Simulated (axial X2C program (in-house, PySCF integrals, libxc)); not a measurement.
Relativistic diatomic calculation for PbBr⁻

PbBr⁻, single determinant with Ω = 1. Level asked for: B3LYP, two-component X2C with atomic mean-field Coulomb and Gaunt terms, Pb dyall-acv3z, Br dyall-acv3z (cores contracted) (axial X2C program (in-house, PySCF integrals, libxc)).

## Input file
```
{"zs": [82, 35], "q": -1, "bas": ["dyall-acv3z", "dyall-acv3z"], "levels": ["PBE0", "HF", "B3LYP"], "cc": true, "r0": 2.58, "thr": -1.0, "nmax": 90, "npts": 10, "nst": 2, "ntry": 6}
```

The line is the task of a batch: nuclear charges, charge, bases, the levels to run, a first guess of the distance and further settings. This report covers B3LYP with spin-orbit coupling. The log is that of the reference distance 2.812 Å.

Hardware: 1 thread of Arm Neoverse V2, 24 GiB of memory available, shared host.

Launched within a batch (the task file carries these settings):
```bash
python <driver script> task.json out
```

## The program's output
```
two-component X2C + atomic mean field  B3LYP
basis functions 296  fitting functions 1561  grid points 5806
iter        total energy     max residual
   1     -23498.194272240     1.92e-01
   2     -23498.196317322     2.42e-03
   3     -23498.196318449     1.52e-02
   4     -23498.196417239     1.07e-03
   5     -23498.196419100     2.93e-04
   6     -23498.196420118     2.85e-04
   7     -23498.196420192     9.28e-05
   8     -23498.196420248     2.45e-05
   9     -23498.196420249     3.23e-05
  10     -23498.196420254     2.47e-06
converged
one-electron -33280.11705900  Coulomb 9751.71525711  exact exchange -96.05733071  xc functional -392.64279468  nuclear repulsion 540.09196136  atomic mean-field constant -21.18645434
```

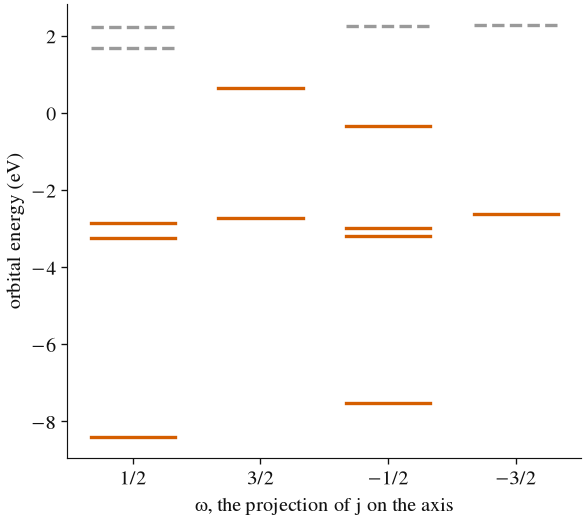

Fig. 1: Orbital energies near the frontier at 2.81 Å, filled (solid) and empty (dashed). The highest filled spinor (3/2; 86 % Pb p, 5 % Br p) lies at 0.64 eV, the lowest empty one (1/2; 82 % Pb p, 7 % Br p) at 1.67 eV. A filled level above zero is held only by the finite basis .

## Outcome

| quantity | value |
| --- | --- |
| outcome | not converged in a step after the SCF shown |
| wall time | 8.3 s |
| peak memory | 0.86 GiB |

## What went wrong

The SCF whose log is shown converged, but a later step did not. The run therefore gave no full result.
